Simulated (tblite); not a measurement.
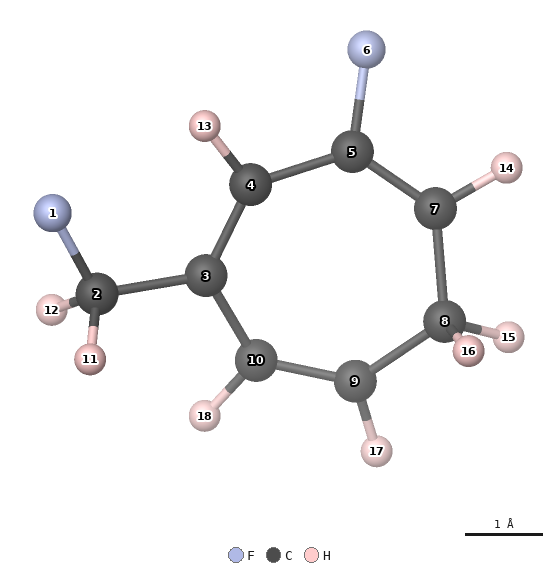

This is the input geometry for a relaxation of C8H8F2. A ball-and-stick model, seen at a tilt.

Level of theory: GFN2-xTB geometry optimisation, gas phase (tblite 0.8.0).

```xyz
18

F     3.2749    0.9289   -0.1726
C     2.5838   -0.2068    0.1242
C     1.1001   -0.0021    0.1723
C     0.5703    1.2300   -0.0561
C    -0.8057    1.6357   -0.0428
F    -1.0024    2.9718    0.0601
C    -1.8878    0.8856   -0.2561
C    -1.9873   -0.5895   -0.4408
C    -0.9501   -1.4574    0.2076
C     0.3252   -1.1951    0.4912
H     2.8510   -0.9577   -0.6253
H     2.9510   -0.5558    1.1095
H     1.2475    2.0506   -0.2390
H    -2.8336    1.4123   -0.2986
H    -2.9618   -0.8859   -0.0125
H    -2.0551   -0.8271   -1.5017
H    -1.3204   -2.4397    0.4872
H     0.8917   -1.9917    0.9817
```

### Predict the outcome.

The largest move after the best rigid fit is that of H16, 0.90 Å. Largest moves by element: H 0.90 Å, F 0.38 Å, C 0.30 Å. Some distances before and after: C8–H15 1.105 → 1.087 Å, C10–H18 1.094 → 1.082 Å, C3–C10 1.458 → 1.446 Å, C2–H12 1.108 → 1.097 Å. Bond angles that change, for instance: C7–C8–C9 118.2° → 105.4°, C5–C7–C8 129.1° → 120.3°, C8–C9–C10 129.8° → 121.9°. Among other motions, torsion angles change about C8–C9 by about 45°, C7–C8 by about 40°. The energy falls by 0.237 eV in 75 geometry steps.

The structure at the end:

```xyz
18

F     3.1993    0.8182   -0.4394
C     2.4995   -0.2803   -0.0176
C     1.0229   -0.0148    0.1063
C     0.5190    1.2124   -0.1444
C    -0.8573    1.5768    0.0431
F    -1.0439    2.8683    0.4206
C    -1.9309    0.7963   -0.1162
C    -1.7829   -0.5869   -0.6634
C    -1.0344   -1.3518    0.3843
C     0.2509   -1.1092    0.6523
H     2.6868   -1.0743   -0.7518
H     2.9256   -0.5760    0.9491
H     1.1912    2.0217   -0.3954
H    -2.9108    1.1700    0.1371
H    -2.7538   -1.0343   -0.8621
H    -1.2006   -0.5608   -1.5894
H    -1.5655   -2.1211    0.9258
H     0.7764   -1.7482    1.3497
```

The end point in the same view:

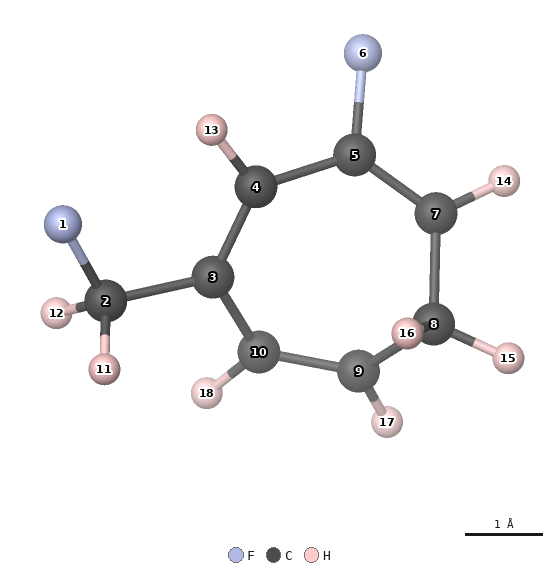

Cost: the GFN2-xTB geometry optimisation behind this (18 atoms in its input) took 0.55 s of wall time on one thread of Intel Xeon Platinum 8488C, with a peak memory of 0.18 GiB. The host was shared with other jobs, which can slow a run.
